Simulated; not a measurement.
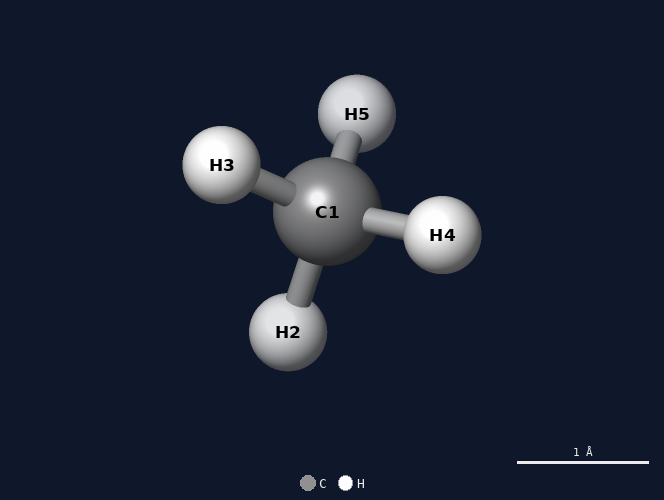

Orthographic view with a scale bar. The computed structure is the end point of a PBE0-D4/def2-TZVP optimisation.

Write Cartesian coordinates in Å in the frame of the picture: x to the right, y up, z towards the viewer, origin at the mean of the atomic positions.

```xyz
5
CH4
C    0.00   0.00   0.00
H   -0.30  -0.93  -0.49
H   -0.81   0.36   0.63
H    0.88  -0.18   0.61
H    0.23   0.75  -0.76
```

Timing: the PBE0-D4/def2-TZVP relaxation behind this (5 atoms in its input) took 0.7 s of wall time on 4 threads of Arm Neoverse V2. The host was shared, and the program was a development build.
